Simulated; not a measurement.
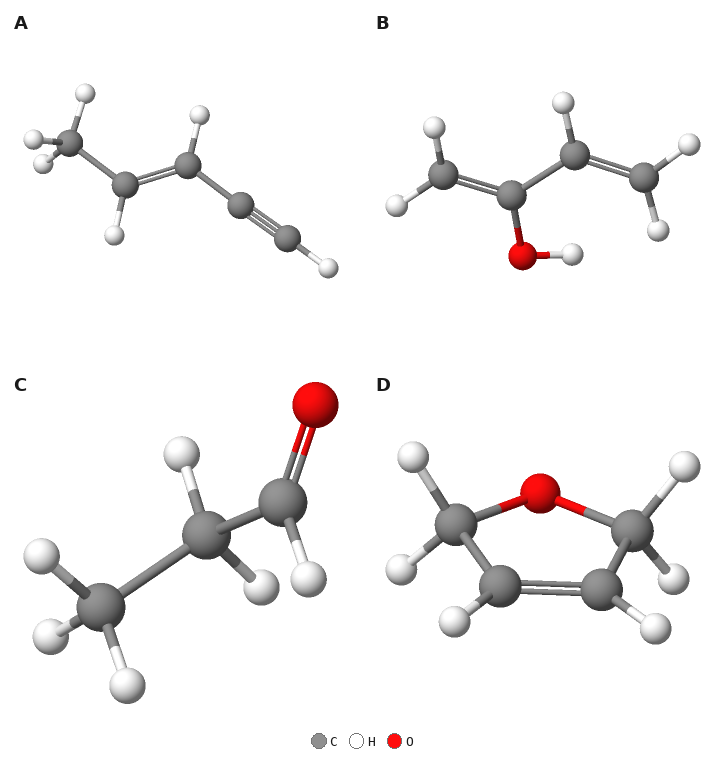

Source: calculation with the program.

Which panel belongs to which SMILES?
(1) C1=CCOC1
(2) C#C/C=C/C
(3) CCC=O
(4) C=CC(=C)O

Answer. A is (2), B is (4), C is (3), D is (1).

Cost: 4 timed runs behind this needed 3 to 12 s of wall time each, on 4 threads of various AMD EPYC, Arm Neoverse and Intel Xeon processors. Shared hosts; development build.
